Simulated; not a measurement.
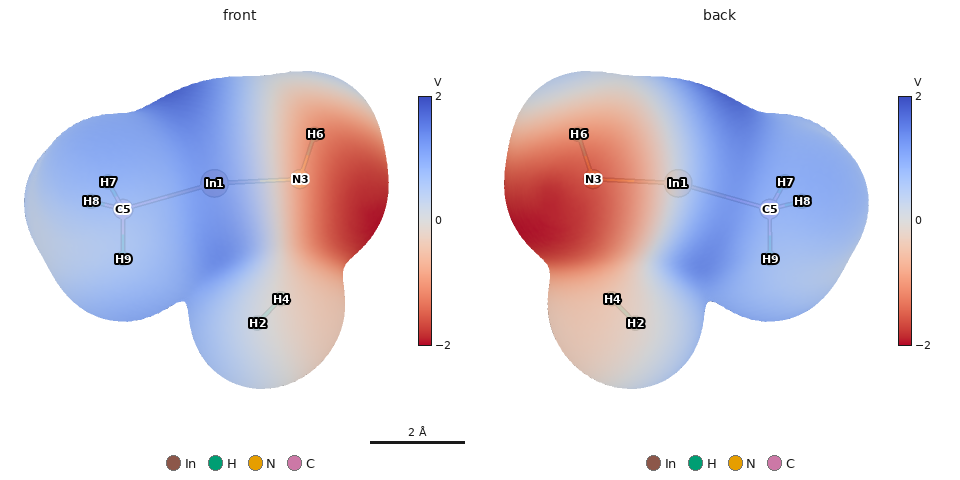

*CH4InN···H2. The electrostatic potential painted on the density surface at 0.001 e/bohr³, seen from the front and from behind; red is negative and blue positive.*

The product side of a reaction path; geometry: PBE0-D4/def2-TZVP; core potentials replace the inner electrons of In.

Theory: RKS PBE0-D4/def2-TZVPP.

```xyz
9

In   -0.1035    0.8162   -0.0234
H    -1.1490   -1.8316   -1.3341
N    -1.3971    1.4137   -1.2717
H    -1.4423   -1.1816   -1.5701
C     1.2235   -0.2662    1.2104
H    -1.4937    2.4306   -1.2742
H     2.2287    0.1478    1.1319
H     0.8936   -0.2217    2.2482
H     1.2396   -1.3071    0.8829
```

Describe the electrostatic potential map.

The most negative region (about −2.0 V, or −46 kcal/mol for a unit charge) lies over N3, the most positive (about +1.7 V, or +39 kcal/mol for a unit charge) over In1. N3 is a likely acceptor of a hydrogen bond.

Timing: the PBE0-D4/def2-TZVPP run behind this (9 atoms in its input) took 1.8 s on 4 threads of Arm Neoverse V1. Command: `dft run in.yaml --threads 4 --pin off --events-out ev --progress --plain --max-ram 9574MiB`. The host was shared, so the time is rough. The program was a development build.
